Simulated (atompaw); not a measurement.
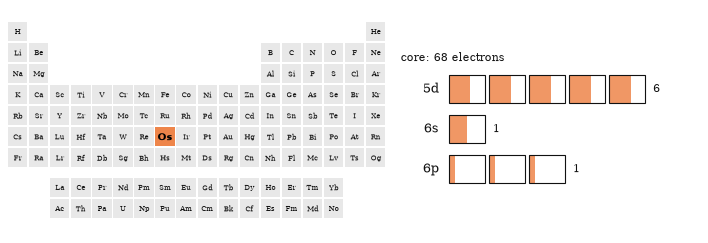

Fig. 1: Left, the place of osmium in the periodic table; right, the valence shells of the reference configuration: a box for each of the 2l + 1 orbitals, shaded by the share of the shell that is filled, with the electron count at the right.

# Os: pseudopotential generation

System: osmium (Os, Z = 76), core [Xe] 4f14, reference valence 5d6 6s1 6p1, valence charge 8.
Method: PAW (atompaw) potential, PBE, scalar-relativistic, made with atompaw 4.2.0.5.

**Input**
```
Os 76
GGA-PBE scalarrelativistic loggrid 2001 logderivrange -3 5 201
6 6 5 4 0 0
6 0 1
6 1 1
5 2 6
0 0 0
c
c
c
c
c
v
c
c
c
c
v
c
c
v
c
2
2.55 2.35 2.55 1.30
y
1.3
n
y
1.1
n
y
-0.2
n
custom polynom vanderbiltortho gaussian
3 0 troulliermartins
2.55
2.00
2.55
2.55
2.55
2.15
```

The lines that ask for output files, and the closing END, are left off the end of the input.

Hardware: 1 CPU thread, shared host.

Launched with:
```bash
atompaw < Os.input > Os.log
```

**Log**
```
 Completed calculations for Os (AE)

 Exchange-correlation type: GGA, Perdew-Burke-Ernzerhof

 Radial integration grid is logarithmic
 r0 =   9.0108695E-05 h =   6.8482608E-03   n =      2001 rmax =   8.0000000E+01

 Scalar relativistic calculation

 AEatom converged in  37 iterations
   nz     =  76.00
   delta  =       2.143785403298E-14

 All Electron Orbital energies:
  n  l      occupancy      energy
  1  0      2.0000000E+00 -5.4302800E+03
  2  0      2.0000000E+00 -9.4582935E+02
  3  0      2.0000000E+00 -2.2020987E+02
  4  0      2.0000000E+00 -4.6576713E+01
  5  0      2.0000000E+00 -6.8613891E+00
  6  0      1.0000000E+00 -5.4102164E-01
  2  1      6.0000000E+00 -8.2349040E+02
  3  1      6.0000000E+00 -1.8429501E+02
  4  1      6.0000000E+00 -3.4799492E+01
  5  1      6.0000000E+00 -3.8698082E+00
  6  1      1.0000000E+00 -1.5569345E-01
  3  2      1.0000000E+01 -1.4420837E+02
  4  2      1.0000000E+01 -2.0186396E+01
  5  2      6.0000000E+00 -5.8190690E-01
  4  3      1.4000000E+01 -3.9518620E+00

 Total energy
   Total                    :   -34507.33550029095204

 ---
 Completed calculations for Os (SC)

 Exchange-correlation type: GGA, Perdew-Burke-Ernzerhof

 Radial integration grid is logarithmic
 r0 =   9.0108695E-05 h =   6.8482608E-03   n =      2001 rmax =   8.0000000E+01

 Scalar relativistic calculation

 SCatom converged in   6 iterations
   nz     =  76.00
   delta  =       1.188697191943E-15

 Valence Electron Orbital energies:
  n  l      occupancy      energy
   6  0      1.0000000E+00 -5.4102164E-01
   6  1      1.0000000E+00 -1.5569345E-01
   5  2      6.0000000E+00 -5.8190690E-01

 Total energy
   Total                    :   -34507.33550031227787
   Valence                  :     -696.54062792442778

 PAW parameters:
       lmax =            2
         rc =    2.5531228887099302
        irc =         1498
   rc_shape =    2.3516921180862398
    rc_vloc =    2.5531228887099302
    rc_core =    1.3049359435324446
   Vloc: Norm-conserving Troullier-Martins with l= 3;e=   0.0000E+00
   Projector type: polynomial pseudization + Vanderbilt ortho.
   Gaussian compensation charge shape with gausstol =   1.0000E-04

 Number of basis functions     6
 No.   n  nodes  l      Energy         Cp coeff         Occ
  1    6    5    0   -0.5410216E+00  0.4394336E+01  0.1000000E+01
  2  999    6    0    0.1300000E+01  0.3446619E+00  0.0000000E+00
  3    6    4    1   -0.1556935E+00  0.4196382E+03  0.1000000E+01
  4  999    5    1    0.1100000E+01  0.2297715E+02  0.0000000E+00
  5    5    2    2   -0.5819069E+00 -0.1017151E+02  0.6000000E+01
  6  999    3    2   -0.2000000E+00 -0.9514308E-01  0.0000000E+00

 Eigenvalues of overlap operator (in the basis of projectors):
    1       -3.39160637E+00
    2        1.63649956E-02
    3        7.48752348E-01
    4        1.46248874E+00
    5        4.65356135E+01
    6        4.02246970E+03

The overlap operator has at least one negative eigenvalue!
It might be not positive definite...
Program is stopping.
This probably means that your projectors are too similar
or that your PAW basis is incomplete.
Advice: try to change your input parameters (f.i. : reference energies).
```

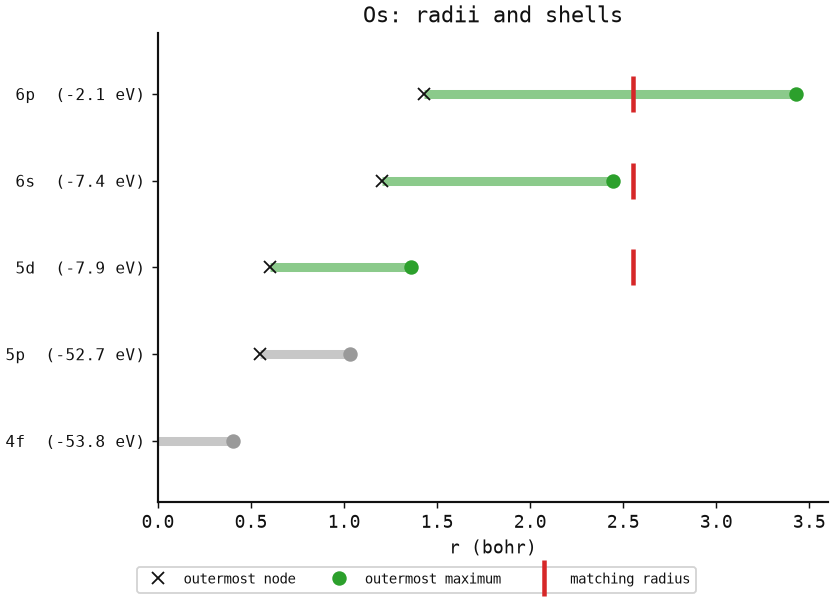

Fig. 2: Outer shells of the all-electron reference atom: each bar runs from the outermost node (or the nucleus) to the outermost maximum of u(r); the tick is the radius chosen for the pseudo-wave. Shells without a tick have no pseudo-wave of their own. Levels, nodes and maxima are from ld1.x, scalar-relativistic.

- Radii against the shells: 5d: 2.55 bohr, outside the maximum; 6s: 2.55 bohr, outside the maximum; 6p: 2.55 bohr, between node and maximum.

**Outcome**

```tsv
quantity	value
outcome	ended with an error
wall time	12 s
```

**Diagnosis**

The generator stopped with the message “atompaw: The overlap operator has at least one negative eigenvalue!”. In words: the overlap operator built from these waves and projectors is not positive definite.
